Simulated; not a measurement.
The input:

```
crystal:
  lattice:
    - [3.4588404601, 0.0, 0.0]
    - [0.0, 3.4588404601, 0.0]
    - [0.0, 0.0, 9.3506503514]
  atoms:
    - { symbol: Zn, position: [0.5, 0.0, 0.6608285016] }
    - { symbol: Zn, position: [0.0, 0.5, 0.8883402875] }
    - { symbol: Zn, position: [0.5, 0.0, 0.1116597125] }
    - { symbol: Zn, position: [0.0, 0.5, 0.3391714984] }
    - { symbol: S, position: [0.5, 0.5, 0.5] }
    - { symbol: O, position: [0.0, 0.0, 0.7761435776] }
    - { symbol: O, position: [0.5, 0.5, 0.0] }
    - { symbol: O, position: [0.0, 0.0, 0.2238564224] }
basis:
  ecutwfc: 500
kpoints:
  mp_grid: { grid: [12, 12, 4] }
  band_path:
    path:
      - [[0.0, 0.0, 0.0], [0.0, 0.5, 0.0], [0.5, 0.5, 0.0], [0.0, 0.0, 0.0], [0.0, 0.0, 0.5], [0.0, 0.5, 0.5], [0.5, 0.5, 0.5], [0.0, 0.0, 0.5]]
      - [[0.0, 0.5, 0.0], [0.0, 0.5, 0.5]]
      - [[0.5, 0.5, 0.0], [0.5, 0.5, 0.5]]
    npoints: 14
hamiltonian:
  xc: r2scan
scf:
  occupations: { method: gaussian, width: 0.1 }
  n_extra_bands: 20
output:
  forces: true
  stress: true
  eigenvalues: true
  populations: true
  dos: { projected: true, de: 0.02, nscf_kmesh: { grid: [15, 15, 5] } }
  bader: true
  write_density: true
  write_potential: true
  elf: true
  volumetric_format: npy
```

Run as:
```bash
dft run input.yaml --threads 1 --pin off --max-ram 2560MiB --backend cpu --events-out ev --progress --plain --runs-dir out
```

What does the calculation give for the electronic structure? The path is Γ–X–M–Γ–Z–R–A–Z|X–R|M–A.

The bands leave a gap. The gap along this path is 0.51 eV and indirect, from the valence-band top at X to the conduction-band bottom at Γ; the smallest direct gap is 0.65 eV, at Γ. The top valence level at X is a single band, not degenerate (spin aside). The direct gaps are 0.65 eV at Γ, 1.93 eV at Z and 3.64 eV at R.

The structure is an invented one, so it need not be a known or stable phase.

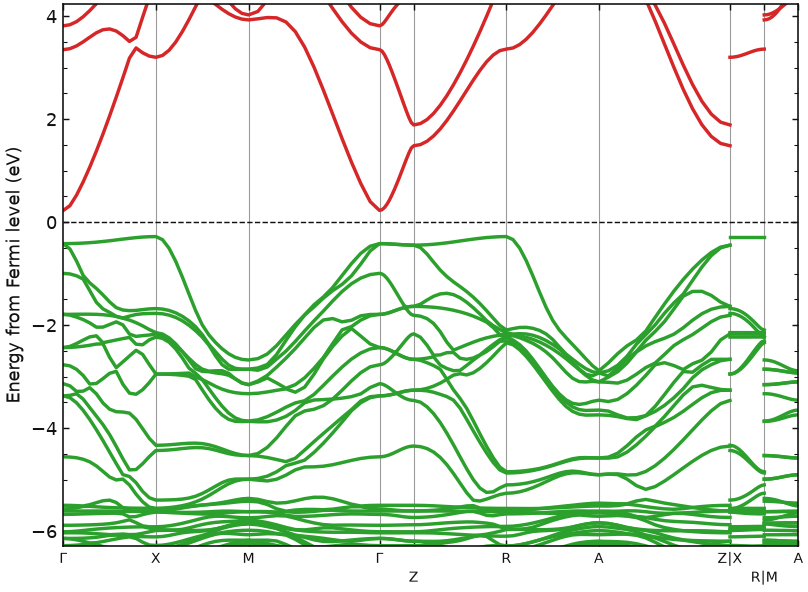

Band structure. Energies are counted from the Fermi level.

Timing: the r2SCAN single point behind this (8 atoms in its input) took 3.4 min on one thread of Intel Xeon 6975P-C (Granite Rapids), with a peak memory of 1.1 GiB. The host was shared with other jobs. The program was a development build.
